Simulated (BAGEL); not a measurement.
**C2H5Mg (SMILES C[CH2][Mg]): ROHF/def2-SVPD (density fitting with qzvpp-jkfit)**

Aim: the vertical doublet–quartet gap of C2H5Mg at ROHF/def2-SVPD (density fitting with qzvpp-jkfit), from 2 runs. 

Program for the calculation: BAGEL 1.2.2.

### Step 1. Starting point

C2H5Mg: 8 atoms, total charge 0, spin state doublet. As SMILES, `C[CH2][Mg]`. The coordinates come from a PBE0-D4/def2-TZVP relaxation.

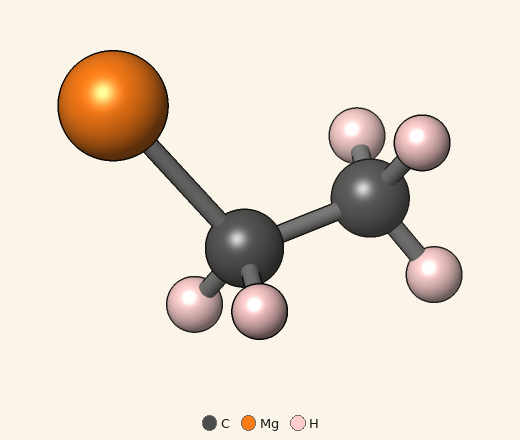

Viewed from a chosen angle; carbon dark grey, magnesium orange, hydrogen pink.

### Step 2. The energy at ROHF/def2-SVPD (density fitting with qzvpp-jkfit)

Contents of input.json:

```json
{ "bagel" : [

{
  "title" : "molecule",
  "basis" : "def2-svpd.json",
  "df_basis" : "qzvpp-jkfit",
  "angstrom" : "true",
  "geometry" : [
    { "atom" : "C", "xyz" : [   -0.504000,    0.584100,   -0.268400 ] },
    { "atom" : "C", "xyz" : [    0.312100,   -0.638400,    0.131900 ] },
    { "atom" : "Mg", "xyz" : [    2.136000,   -0.216800,    1.176100 ] },
    { "atom" : "H", "xyz" : [   -1.426400,    0.315800,   -0.799200 ] },
    { "atom" : "H", "xyz" : [    0.054600,    1.252400,   -0.931000 ] },
    { "atom" : "H", "xyz" : [   -0.804700,    1.179700,    0.599100 ] },
    { "atom" : "H", "xyz" : [    0.592000,   -1.230700,   -0.747400 ] },
    { "atom" : "H", "xyz" : [   -0.267500,   -1.303400,    0.783000 ] }
  ]
},
{ "title" : "rohf", "nopen" : 1 },
{ "title" : "print", "file" : "orbitals.molden", "orbitals" : "true" }

]}
```

The basis set def2-SVPD is read from a file made from the Basis Set Exchange's data (not shown).

The run is started by

```bash
$ BAGEL_NUM_THREADS=1 BAGEL input.json > input.out
```

The program printed:

```text
* using 1 threads per process

  ===============================================================
  ===============================================================

  *** Geometry ***

  { "atom" : "C", "xyz" : [     -0.952422,      1.103789,     -0.507202 ] },
  { "atom" : "C", "xyz" : [      0.589784,     -1.206401,      0.249255 ] },
  { "atom" : "Mg", "xyz" : [      4.036455,     -0.409693,      2.222507 ] },
  { "atom" : "H", "xyz" : [     -2.695505,      0.596776,     -1.510269 ] },
  { "atom" : "H", "xyz" : [      0.103179,      2.366693,     -1.759335 ] },
  { "atom" : "H", "xyz" : [     -1.520663,      2.229310,      1.132135 ] },
  { "atom" : "H", "xyz" : [      1.118718,     -2.325686,     -1.412381 ] },
  { "atom" : "H", "xyz" : [     -0.505502,     -2.463069,      1.479656 ] },

  Number of auxiliary basis functions:      352

  Since a DF basis is specified, we compute 2- and 3-index integrals:
    o Being stored without compression. Storage requirement is 0.029 GB

  Number of basis functions:      101
  Number of electrons      :       29

    * METHOD: MOLECULE                             0.14

  *** Open-shell HF ***

  === Nuclear Repulsion ===
    76.8076648084

      * DIIS with orbital gradients will be used.

  === ROHF iteration (def2-svpd.json) ===
      0       -277.91369804          0.03571384           0.08
      1       -278.03478247          0.02349309           0.08
      2       -278.07013742          0.01287328           0.08
      3       -278.08677765          0.00155113           0.08
      4       -278.08875321          0.00077173           0.08
      5       -278.08946079          0.00045722           0.08
      6       -278.08981515          0.00011111           0.08
      7       -278.08990483          0.00003153           0.08
      8       -278.08991897          0.00001108           0.08
      9       -278.08991883          0.00000393           0.08
     10       -278.08991918          0.00000146           0.08
     11       -278.08991954          0.00000073           0.08
     12       -278.08991943          0.00000031           0.08
     13       -278.08991947          0.00000014           0.08
     14       -278.08991947          0.00000006           0.08
     15       -278.08991946          0.00000002           0.08
     16       -278.08991946          0.00000001           0.08
     17       -278.08991946          0.00000001           0.08
    * SCF iteration converged.

    * S^2 (ROHF) is 0.7500

    * Permanent dipole moment:
           (   -0.363812,     0.000262,    -0.204314) a.u.

    * METHOD: ROHF                                 1.51

    * METHOD: PRINT                                0.03

  ===============================================================
```

Wall time 1.8 s (1 thread of Arm Neoverse V1, shared host); peak memory 0.098 GiB.

### Step 3. The quartet at the same level

Contents of input.json:

```json
{ "bagel": [

{
  "title": "molecule",
  "basis": "def2-svpd.json",
  "df_basis": "qzvpp-jkfit",
  "angstrom": true,
  "geometry": [
    { "atom": "C", "xyz": [   -0.504000,    0.584100,   -0.268400 ] },
    { "atom": "C", "xyz": [    0.312100,   -0.638400,    0.131900 ] },
    { "atom": "Mg", "xyz": [    2.136000,   -0.216800,    1.176100 ] },
    { "atom": "H", "xyz": [   -1.426400,    0.315800,   -0.799200 ] },
    { "atom": "H", "xyz": [    0.054600,    1.252400,   -0.931000 ] },
    { "atom": "H", "xyz": [   -0.804700,    1.179700,    0.599100 ] },
    { "atom": "H", "xyz": [    0.592000,   -1.230700,   -0.747400 ] },
    { "atom": "H", "xyz": [   -0.267500,   -1.303400,    0.783000 ] }
  ]
},
{ "title": "rohf", "nopen": 3 },
{ "title": "print", "file": "orbitals.molden", "orbitals": true }

]}
```

The basis set def2-SVPD is read from a file made from the Basis Set Exchange's data (not shown).

The run is started by

```bash
$ BAGEL_NUM_THREADS=1 BAGEL input.json > input.out
```

The program printed:

```text
* using 1 threads per process

  ===============================================================
  ===============================================================

  *** Geometry ***

  { "atom" : "C", "xyz" : [     -0.952422,      1.103789,     -0.507202 ] },
  { "atom" : "C", "xyz" : [      0.589784,     -1.206401,      0.249255 ] },
  { "atom" : "Mg", "xyz" : [      4.036455,     -0.409693,      2.222507 ] },
  { "atom" : "H", "xyz" : [     -2.695505,      0.596776,     -1.510269 ] },
  { "atom" : "H", "xyz" : [      0.103179,      2.366693,     -1.759335 ] },
  { "atom" : "H", "xyz" : [     -1.520663,      2.229310,      1.132135 ] },
  { "atom" : "H", "xyz" : [      1.118718,     -2.325686,     -1.412381 ] },
  { "atom" : "H", "xyz" : [     -0.505502,     -2.463069,      1.479656 ] },

  Number of auxiliary basis functions:      352

  Since a DF basis is specified, we compute 2- and 3-index integrals:
    o Being stored without compression. Storage requirement is 0.029 GB

  Number of basis functions:      101
  Number of electrons      :       29

    * METHOD: MOLECULE                             0.14

  *** Open-shell HF ***

  === Nuclear Repulsion ===
    76.8076648084

      * DIIS with orbital gradients will be used.

  === ROHF iteration (def2-svpd.json) ===
      0       -277.73966874          0.02718182           0.08
      1       -277.90331158          0.01809960           0.08
      2       -277.95019046          0.00765238           0.08
      3       -277.96465450          0.00326304           0.08
      4       -277.97323670          0.00097786           0.08
      5       -277.97484526          0.00051579           0.08
      6       -277.97532421          0.00028029           0.08
      7       -277.97550283          0.00015257           0.08
      8       -277.97557613          0.00005418           0.08
      9       -277.97558388          0.00002356           0.08
     10       -277.97558445          0.00001142           0.08
     11       -277.97558434          0.00000342           0.08
     12       -277.97558422          0.00000135           0.08
     13       -277.97558417          0.00000080           0.08
     14       -277.97558419          0.00000051           0.08
     15       -277.97558418          0.00000023           0.08
     16       -277.97558420          0.00000011           0.08
     17       -277.97558420          0.00000006           0.08
     18       -277.97558420          0.00000003           0.08
     19       -277.97558420          0.00000003           0.08
     20       -277.97558420          0.00000003           0.08
     21       -277.97558420          0.00000003           0.08
     22       -277.97558420          0.00000003           0.08
     23       -277.97558420          0.00000003           0.08
     24       -277.97558420          0.00000003           0.08
     25       -277.97558420          0.00000003           0.08
     26       -277.97558420          0.00000005           0.08
     27       -277.97558420          0.00000003           0.08
     28       -277.97558420          0.00000003           0.08
     29       -277.97558420          0.00000002           0.08
     30       -277.97558420          0.00000001           0.08
     31       -277.97558420          0.00000000           0.08
    * SCF iteration converged.

    * S^2 (ROHF) is 3.7500

    * Permanent dipole moment:
           (    1.653217,     0.119261,     0.934031) a.u.

    * METHOD: ROHF                                 2.75

    * METHOD: PRINT                                0.03

  ===============================================================
```

It took 3.3 s on 1 thread of Arm Neoverse V1, shared host; peak memory 0.098 GiB.

### Step 4. Results

Level: ROHF/def2-SVPD (density fitting with qzvpp-jkfit).

| quantity | value |
| --- | --- |
| doublet: total energy | -278.08992 Eh |
| doublet: dipole moment | 1.06 D |
| doublet: ⟨S²⟩ | 0.750 |
| quartet: total energy | -277.97558 Eh |
| quartet: dipole moment | 4.84 D |
| quartet: ⟨S²⟩ | 3.750 |
| vertical energy of the quartet above the doublet | 3.111 eV |

In words: At this shape the quartet lies 3.11 eV (72 kcal/mol) above the doublet.
